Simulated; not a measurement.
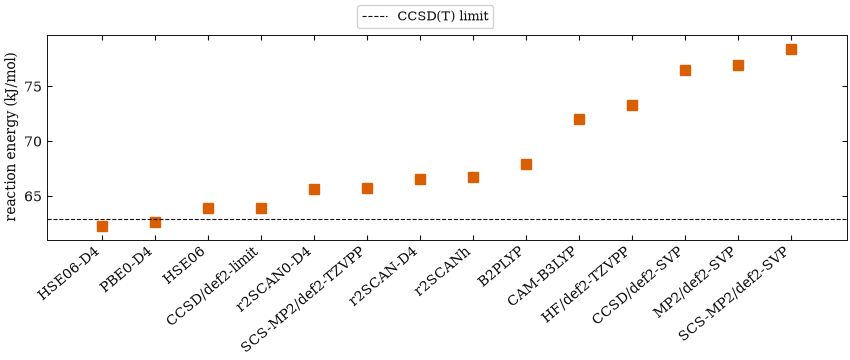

Electronic reaction energy of ZrH₂O₂Cl₂ ([OH][Zr]([OH])([Cl])[Cl]) + NH₃ (N) → ZrNH₃OCl₂ ([NH2][Zr]([OH])([Cl])[Cl]) + H₂O (O) (SMILES in brackets) at several levels (functionals in def2-TZVPP unless a basis is named), isolated molecules at PBE0-D4 triple-zeta geometries, minima by their frequencies, no zero-point or thermal terms. The line is frozen-core CCSD(T) at the basis limit (MP2 extrapolated from triple and quadruple zeta, plus CCSD(T) less MP2 in a smaller set). B2PLYP holds a correlation term that converges slowly with the basis, so part of the distance to the limit is basis error. No dispersion term is added to HSE06, r2SCANh, B2PLYP and CAM-B3LYP. The distance of SCS-MP2/def2-TZVPP, CCSD/def2-SVP, MP2/def2-SVP and SCS-MP2/def2-SVP to the limit includes basis error. Core potentials past Kr.

**What range do the values span, the line included?**

From 62.3 kJ/mol (HSE06-D4) to 78.4 kJ/mol (SCS-MP2/def2-SVP).

**Which level comes closest to the line (CCSD(T) limit), and which misses most?**

Closest PBE0-D4 (62.6 kJ/mol), against 62.9 kJ/mol; farthest SCS-MP2/def2-SVP (78.4 kJ/mol).

Caveats: outer-core shells are correlated without core-valence functions, which makes the correlated values less sure.
